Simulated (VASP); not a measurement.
**BaTiO3: excitons from the Bethe-Salpeter equation**

Wanted: the lowest vertical excitons of BaTiO3 and its absorption. The cell has space group P4mm. The start is a cell from a database of measured crystal structures.

Program: VASP 6.6.1. Level of theory: r2SCAN, no spin polarisation; plane waves and PAW (Ba_sv_GW, Ti_sv_GW, O_GW), in the first sound run; inputs show where later runs differ. Results are calculated unless marked as measured.

The database entry behind the starting cell differs from later determinations by our own check (c/a about 0.6 % short), so it need not match the best structure at ambient conditions.

**1. Set-up**

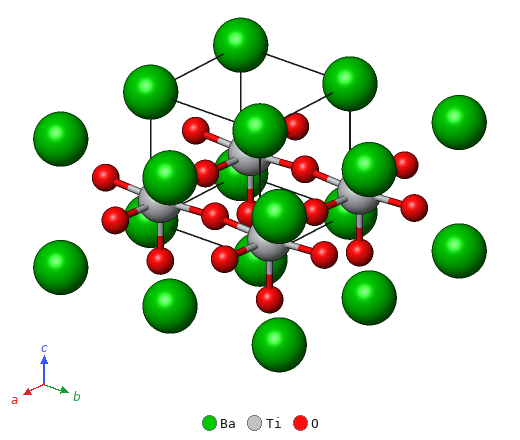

The starting structure, seen from a free direction (barium green, titanium light grey, oxygen red). 2×2×1 cells are drawn. Some periodic images of atoms are drawn too.

Coordinates:

```xyz
5
Lattice="3.9998 0.0000 0.0000 0.0000 3.9998 0.0000 0.0000 0.0000 4.0180" Properties=species:S:1:pos:R:3 pbc="T T T"
Ba    0.0000    0.0000    0.0000
Ti    1.9999    1.9999    1.9688
O     1.9999    1.9999    0.0763
O     1.9999    0.0000    2.0773
O     0.0000    1.9999    2.0773
```

**2. Ground state**

Many-body steps start from the orbitals of a self-consistent run, here r2SCAN. A small SIGMA keeps every occupation at zero or full.

Contents of INCAR:

```
SYSTEM = BaTiO3
PREC = Accurate
ENCUT = 440
EDIFF = 1E-08
NELM = 100
ISMEAR = 0
SIGMA = 0.01
LREAL = .FALSE.
ALGO = Normal
METAGGA = R2SCAN
LASPH = .TRUE.
NBANDS = 26
LORBIT = 11
LWAVE = .TRUE.
LCHARG = .FALSE.
KPAR = 8
```

Contents of POSCAR:

```
BaTiO3
1.0
    3.9998000000      0.0000000000      0.0000000000
    0.0000000000      3.9998000000      0.0000000000
    0.0000000000      0.0000000000      4.0180000000
Ba Ti O
1 1 3
Direct
    0.0000000000      0.0000000000      0.0000000000
    0.5000000000      0.5000000000      0.4900000000
    0.5000000000      0.5000000000      0.0190000000
    0.5000000000      0.0000000000      0.5170000000
    0.0000000000      0.5000000000      0.5170000000
```

Contents of KPOINTS:

```
Automatic mesh
0
Gamma
6 6 6
0 0 0
```

The projector-augmented-wave data sets are Ba_sv_GW, Ti_sv_GW and O_GW (PBE family, release 64).

Run with:

```console
$ mpirun -np 8 vasp_std
```

The log of the run:

```text
[banner, memory and clock lines left out]
running    8 mpi-ranks, on    1 nodes
 distrk:  each k-point on    1 cores,    8 groups
 distr:  one band on    1 cores,    1 groups

 POSCAR found type information on POSCAR BaTiO
 POSCAR found :  3 types and       5 ions
|                                                                             |
|           W    W    AA    RRRRR   N    N  II  N    N   GGGG   !!!           |
|           W    W   A  A   R    R  NN   N  II  NN   N  G    G  !!!           |
|           W    W  A    A  R    R  N N  N  II  N N  N  G       !!!           |
|           W WW W  AAAAAA  RRRRR   N  N N  II  N  N N  G  GGG   !            |
|           WW  WW  A    A  R   R   N   NN  II  N   NN  G    G                |
|           W    W  A    A  R    R  N    N  II  N    N   GGGG   !!!           |
|                                                                             |
|     For optimal performance we recommend to set                             |
|       NCORE = 2 up to number-of-cores-per-socket                            |
|     NCORE specifies how many cores store one orbital (NPAR=cpu/NCORE).      |
|     This setting can greatly improve the performance of VASP for DFT.       |
|     The default, NCORE=1 might be grossly inefficient on modern             |
|     multi-core architectures or massively parallel machines. Do your        |
|     Unfortunately you need to use the default for GW and RPA                |
|     calculations (for HF NCORE is supported but not extensively tested      |
|     yet).                                                                   |
|                                                                             |

|                                                                             |
|               ----> ADVICE to this user running VASP <----                  |
|                                                                             |
|     You enforced a specific xc type in the INCAR file but a different       |
|     [... a line on the potential file left out ...]
|     I HOPE YOU KNOW WHAT YOU ARE DOING!                                     |
|                                                                             |

 LDA part: xc-table for (None), standard interpolation
 POSCAR, INCAR and KPOINTS ok, starting setup
 FFT: planning ... GRIDC
 FFT: planning ... GRID_SOFT
 FFT: planning ... GRID
 WAVECAR not read
 entering main loop
       N       E                     dE             d eps       ncg     rms          rms(c)
DAV:   1     0.668917750774E+03    0.66892E+03   -0.17385E+04  2112   0.155E+03
DAV:   2     0.190792172148E+02   -0.64984E+03   -0.63679E+03  3488   0.828E+02
DAV:   3    -0.101345481111E+03   -0.12042E+03   -0.11536E+03  3552   0.316E+02
DAV:   4    -0.107561286986E+03   -0.62158E+01   -0.61777E+01  3592   0.835E+01
DAV:   5    -0.107857020879E+03   -0.29573E+00   -0.29408E+00  3648   0.206E+01    0.193E+01
DAV:   6    -0.772276861106E+02    0.30629E+02   -0.49043E+01  3768   0.853E+01    0.552E+00
DAV:   7    -0.779949287731E+02   -0.76724E+00   -0.49186E+00  3592   0.273E+01    0.401E+00
DAV:   8    -0.781191586312E+02   -0.12423E+00   -0.10428E+00  3806   0.147E+01    0.186E+00
DAV:   9    -0.780851687086E+02    0.33990E-01   -0.94984E-01  3840   0.115E+01    0.139E+00
DAV:  10    -0.780574489000E+02    0.27720E-01   -0.71832E-02  3656   0.377E+00    0.712E-01
DAV:  11    -0.780529635684E+02    0.44853E-02   -0.10140E-01  3624   0.436E+00    0.419E-01
DAV:  12    -0.780503914041E+02    0.25722E-02   -0.76355E-03  3776   0.134E+00    0.185E-01
DAV:  13    -0.780499535779E+02    0.43783E-03   -0.54834E-03  3824   0.964E-01    0.763E-02
DAV:  14    -0.780498943523E+02    0.59226E-04   -0.34356E-04  3768   0.265E-01    0.245E-02
DAV:  15    -0.780498928086E+02    0.15437E-05   -0.23067E-05  3688   0.438E-02    0.120E-02
DAV:  16    -0.780498928937E+02   -0.85137E-07   -0.58203E-06  3696   0.221E-02    0.330E-03
DAV:  17    -0.780498927515E+02    0.14221E-06   -0.57803E-07  3736   0.772E-03    0.280E-03
DAV:  18    -0.780498923666E+02    0.38489E-06   -0.27601E-07  3744   0.755E-03    0.125E-03
DAV:  19    -0.780498922643E+02    0.10227E-06   -0.39173E-08  2456   0.258E-03    0.705E-04
DAV:  20    -0.780498922272E+02    0.37105E-07   -0.47414E-08  2726   0.316E-03    0.211E-04
DAV:  21    -0.780498922134E+02    0.13835E-07   -0.50666E-09  2168   0.148E-03    0.120E-04
DAV:  22    -0.780498922180E+02   -0.46025E-08   -0.24628E-09  2096   0.111E-03
   1 F= -.78049892E+02 E0= -.78049892E+02  d E =-.208271E-34
 writing wavefunctions
```

Run time: 28 s. Hardware: 8 MPI ranks of Intel Xeon 6975P-C (Granite Rapids), shared host; peak memory 1.9 GiB; 3.5 min of CPU time.

Lines that name or quote the potential files are left out of all logs, and their timing lines are given in words.

Parts of OUTCAR (step 2):

```text
ion  position               nearest neighbor table
   1  0.000  0.000  0.000-
   2  0.500  0.500  0.490-   3 1.89   4 2.00   5 2.00   4 2.00   5 2.00   3 2.13
   3  0.500  0.500  0.019-   2 1.89   2 2.13
   4  0.500  0.000  0.517-   2 2.00   2 2.00
   5  0.000  0.500  0.517-   2 2.00   2 2.00

  LATTYP: Found a simple tetragonal cell.
 ALAT       =     3.9998000000
 C/A-ratio  =     1.0045502275

 Subroutine GETGRP returns: Found  8 space group operations
 (whereof  8 operations were pure point group operations)

The static configuration has the point symmetry C_4v.

 Found     40 irreducible k-points:

   k-points           NKPTS =     40   k-points in BZ     NKDIM =     40   number of bands    NBANDS=     26

   dimension x,y,z NGX =    28 NGY =   28 NGZ =   28
   dimension x,y,z NGXF=    56 NGYF=   56 NGZF=   56

   ENCUT  =  440.0 eV  32.34 Ry    5.69 a.u.   6.84  6.84  6.87*2*pi/ulx,y,z

   NELECT =      40.0000    total number of electrons

 k-points in reciprocal lattice and weights: Automatic mesh
   0.00000000  0.00000000  0.00000000       0.005
   0.16666667  0.00000000  0.00000000       0.019
   0.33333333  0.00000000  0.00000000       0.019
   0.50000000  0.00000000  0.00000000       0.009
   0.16666667  0.16666667  0.00000000       0.019
   0.33333333  0.16666667  0.00000000       0.037
   0.50000000  0.16666667  0.00000000       0.019
   0.33333333  0.33333333  0.00000000       0.019
   0.50000000  0.33333333  0.00000000       0.019
[...]
0.50000000  0.33333333  0.50000000       0.019
   0.50000000  0.50000000  0.50000000       0.005

 average (electrostatic) potential at core
       1 -84.2987       2-104.0394       3 -71.8615       4 -71.7392       5 -71.7392

 E-fermi :   5.1860

 k-point     1 :       0.0000    0.0000    0.0000
  band No.  band energies     occupation
    ...
     16       3.8270      2.00000
     17       3.9148      2.00000
     18       4.8145      2.00000
     19       4.8394      2.00000
     20       4.8394      2.00000
     21       7.2826      0.00000
     22       7.4852      0.00000
     23       7.4852      0.00000
     24       9.4019      0.00000
     25       9.5050      0.00000
    ...

 k-point     2 :       0.1667    0.0000    0.0000
  band No.  band energies     occupation
    ...
     16       3.6103      2.00000
     17       3.7460      2.00000
     18       4.2819      2.00000
     19       4.6263      2.00000
     20       4.7074      2.00000
     21       7.5060      0.00000
     22       7.7729      0.00000
     23       7.8265      0.00000
     24       9.4755      0.00000
     25      10.1456      0.00000
    ...

 k-point     3 :       0.3333    0.0000    0.0000
  band No.  band energies     occupation
    ...
     16       3.3522      2.00000
     17       3.3927      2.00000
     18       3.5956      2.00000
     19       4.3043      2.00000
     20       4.3924      2.00000
     21       7.5611      0.00000
     22       8.5847      0.00000
     23       8.5962      0.00000
     24       9.4731      0.00000
     25      11.0551      0.00000
    ...

  Total       -1.6842810     -1.6842810     -1.3619602      0.0000000     -0.0000000      0.0000000
  in kB      -41.9796334    -41.9796334    -33.9459922      0.0000000     -0.0000000      0.0000000
  external PRESSURE =     -39.3017530 kB  Pullay stress =       0.0000000 kB

  energy-cutoff  :      440.00
  volume of cell :       64.28
      direct lattice vectors                 reciprocal lattice vectors
     3.999800000  0.000000000  0.000000000     0.250012501  0.000000000  0.000000000
     0.000000000  3.999800000  0.000000000     0.000000000  0.250012501  0.000000000
     0.000000000  0.000000000  4.018000000     0.000000000  0.000000000  0.248880040

 POSITION                                       TOTAL-FORCE (eV/Angst)
 -----------------------------------------------------------------------------------
      0.00000      0.00000      0.00000         0.000000      0.000000      0.057529
      1.99990      1.99990      1.96882         0.000000     -0.000000     -0.177789
      1.99990      1.99990      0.07634         0.000000     -0.000000      0.396789
      1.99990      0.00000      2.07731         0.000000      0.000000     -0.138265
      0.00000      1.99990      2.07731         0.000000      0.000000     -0.138265
 -----------------------------------------------------------------------------------
    total drift:                                0.000000      0.000000     -0.011882

  FREE ENERGIE OF THE ION-ELECTRON SYSTEM (eV)
  ---------------------------------------------------
  free  energy   TOTEN  =       -78.0498922180 eV

  energy  without entropy=      -78.0498922180  energy(sigma->0) =      -78.04989222

 total charge
# of ion       s       p       d       f       tot
--------------------------------------------------
    1        1.957   4.614   0.112   0.024   6.707
    2        2.204   6.108   1.360   0.036   9.709
    3        1.553   3.459   0.000   0.000   5.013
    4        1.550   3.459   0.000   0.000   5.009
    5        1.550   3.459   0.000   0.000   5.009
--------------------------------------------------
tot          8.814  21.100   1.472   0.060  31.446

[... 3 further parts left out ...]
```

The gap is read on the k-mesh alone, so it is an upper bound where the band edges lie off the mesh. The PAW data sets were made with PBE, which is usual practice but a small mismatch for other functionals.

Numbers from this step:

* free energy (TOTEN): -78.0499 eV
* Fermi energy: 5.186 eV
* pressure: -3.930 GPa
* gap on the k-mesh: 2.180 eV
* least direct gap on the k-mesh: 2.443 eV

The cell has a gap of 2.18 eV on this mesh and a pressure of -3.9 GPa, which holds the misfit of the given cell and coordinates with this functional, and any error of cutoff, mesh and data sets. Spin-orbit coupling is left out, which can shift or reorder these edges. Forces of up to 0.40 eV/Å remain in these settings.

**3. Empty bands**

ALGO = Exact makes the empty bands from the converged ground state in one step. LOPTICS writes the k-derivatives of the orbitals (WAVEDER), which give the long-wavelength limit of the screening.

Contents of INCAR:

```
SYSTEM = BaTiO3
PREC = Accurate
ENCUT = 440
ISMEAR = 0
SIGMA = 0.01
LREAL = .FALSE.
METAGGA = R2SCAN
LASPH = .TRUE.
NBANDS = 152
ALGO = Exact
NELM = 1
LWAVE = .TRUE.
LCHARG = .FALSE.
LOPTICS = .TRUE.
NEDOS = 1000
CSHIFT = 0.1
```

POSCAR is that of step 2.

KPOINTS is that of step 2.

Run with:

```console
$ mpirun -np 8 vasp_std
```

The log of the run:

```text
[banner, memory and clock lines left out]
running    8 mpi-ranks, on    1 nodes
 distrk:  each k-point on    8 cores,    1 groups
 distr:  one band on    1 cores,    8 groups

 POSCAR found type information on POSCAR BaTiO
 POSCAR found :  3 types and       5 ions
 [... a notice as in an earlier step ...]

 [... a notice as in an earlier step ...]

 LDA part: xc-table for (None), standard interpolation
 found WAVECAR, reading the header
  number of bands has changed, file:    26 present:   152
  trying to continue reading WAVECAR, but it might fail
 POSCAR, INCAR and KPOINTS ok, starting setup
 FFT: planning ... GRIDC
 FFT: planning ... GRID_SOFT
 FFT: planning ... GRID
 reading WAVECAR
 random initialization beyond band           26
 the WAVECAR file was read successfully
 initial charge from wavefunction
 entering main loop
       N       E                     dE             d eps       ncg     rms          rms(c)
DIA:   1    -0.780498922174E+02   -0.78050E+02    0.00000E+00     0   0.000E+00
   1 F= -.78049892E+02 E0= -.78049892E+02  d E =-.277867E-52
 writing wavefunctions
 optical routines
 imaginary and real dielectric function
 direction            1
 direction            2
 direction            3
```

Run time: 35 s. Hardware: 8 MPI ranks; peak memory 3 GiB.

Parts of OUTCAR (step 3):

```text
The static configuration has the point symmetry C_4v.

 Found     40 irreducible k-points:

   k-points           NKPTS =     40   k-points in BZ     NKDIM =     40   number of bands    NBANDS=    152

   NELECT =      40.0000    total number of electrons

 E-fermi :   5.2079

 k-point     1 :       0.0000    0.0000    0.0000
  band No.  band energies     occupation
    ...
     16       3.8270      2.00000
     17       3.9148      2.00000
     18       4.8145      2.00000
     19       4.8394      2.00000
     20       4.8394      2.00000
     21       7.2826      0.00000
     22       7.4851      0.00000
     23       7.4851      0.00000
     24       9.4009      0.00000
     25       9.5024      0.00000
    ...

 k-point     2 :       0.1667    0.0000    0.0000
  band No.  band energies     occupation
    ...
     16       3.6103      2.00000
     17       3.7460      2.00000
     18       4.2819      2.00000
     19       4.6263      2.00000
     20       4.7074      2.00000
     21       7.5059      0.00000
     22       7.7728      0.00000
     23       7.8265      0.00000
     24       9.4753      0.00000
     25      10.1301      0.00000
    ...

  Total       -1.6847720     -1.6847720     -1.3624613      0.0000000      0.0000000      0.0000000
  in kB      -41.9918707    -41.9918707    -33.9584829      0.0000000      0.0000000      0.0000000
  external PRESSURE =     -39.3140748 kB  Pullay stress =       0.0000000 kB

 POSITION                                       TOTAL-FORCE (eV/Angst)
 -----------------------------------------------------------------------------------
      0.00000      0.00000      0.00000         0.000000     -0.000000      0.057524
      1.99990      1.99990      1.96882         0.000000      0.000000     -0.177808
      1.99990      1.99990      0.07634         0.000000     -0.000000      0.396804
      1.99990      0.00000      2.07731         0.000000     -0.000000     -0.138260
      0.00000      1.99990      2.07731         0.000000      0.000000     -0.138260
 -----------------------------------------------------------------------------------
    total drift:                                0.000000      0.000000     -0.011859

  FREE ENERGIE OF THE ION-ELECTRON SYSTEM (eV)
  ---------------------------------------------------
  free  energy   TOTEN  =       -78.0498922174 eV

  energy  without entropy=      -78.0498922174  energy(sigma->0) =      -78.04989222

 plasma frequency squared (from intraband transitions) (eV^2)
  --------------------------------------------------------------------------------------
       0.000       0.000      -0.000
       0.000       0.000       0.000
       0.000       0.000       0.000

[... 7 parts as in an earlier step ...]

[... 5 further parts left out ...]
```

WAVECAR now holds 152 bands for 40 electrons. Its independent-particle dielectric tensor has xx, yy, zz = 5.9, 5.9, 5.8 on this mesh, which isn't tested for convergence in mesh or bands and lacks local fields.

(Part 1 of 4 ends here.)

[Lines on the potential files, build, host, timing and source positions are cut from VASP's logs without a mark.]

[Logs are printed without paths, hosts, clocks, repeated set-up lines and the standing remarks that a program may print on its own settings, such as how far it seeks lower states.]

[Hosts, paths, dates, database ids (printed as entryN), source tags and the programs' standing remarks are cut or masked in the printed files.]

[Pressures printed for these runs are not shown converged in the cutoff: they can be off by several GPa and have the wrong sign.]

[In band tables of VASP the shares of atoms and orbitals are scaled to a sum of 1 inside the atoms' spheres.]
